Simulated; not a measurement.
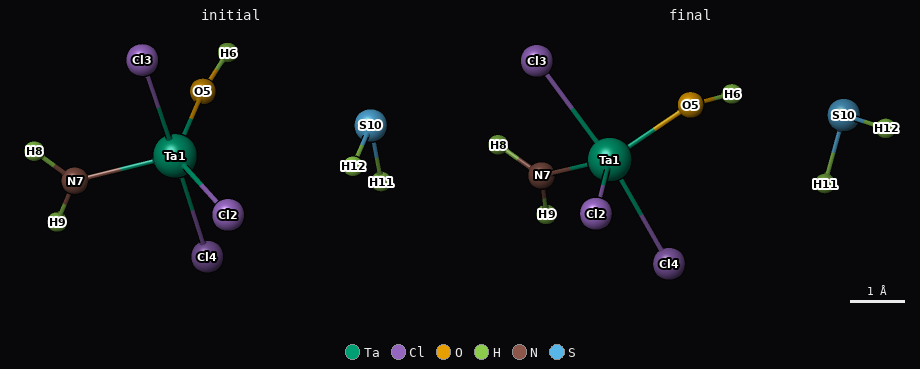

The structure of TaNH5SOCl3 before (left) and after (right) a relaxation, at one scale.

A ball-and-stick model, seen at a tilt.

The run was meant to prepare an end point of a later path (reaction) calculation, from a guessed geometry; whether the relaxed structure still is that end point isn't judged here.

Level of theory: RHF/def2-SVP. (no spin polarisation; force threshold 0.03 eV/Å; at most 50 steps)

> Describe what moved and what it gained.

After 37 accepted moves (41 points after the start) the energy has fallen by 27.1 kJ/mol. The largest force component goes from 0.85 to 0.013 eV/Å. The line search rejected the trial steps at points 13, 16, 22, 29 of the run, counted from 0. The atom that moves furthest after the best rigid fit is H12 (2.23 Å). Largest moves by element: H 2.23 Å, Cl 1.95 Å, O 1.88 Å, S 1.62 Å, Ta 0.91 Å, N 0.52 Å. Some distances before and after: Ta1–Cl2 2.445 → 2.341 Å, S10–H12 1.369 → 1.335 Å, Ta1–Cl4 2.370 → 2.400 Å, Ta1–N7 1.938 → 1.961 Å. Among the angles between lasting bonds that change: Cl2–Ta1–O5 137.9° → 117.8°, Cl2–Ta1–N7 111.5° → 122.1°, O5–Ta1–N7 110.6° → 119.9°. The run took 2.1 min on 4 threads of Arm Neoverse V1 (shared host), peak memory 0.52 GiB.

Limits of the set-up: the start holds two separate molecules, 2.6 Å apart at their closest, whose relative position is a soft coordinate and is computed without a dispersion correction; Hartree-Fock leaves out electron correlation.
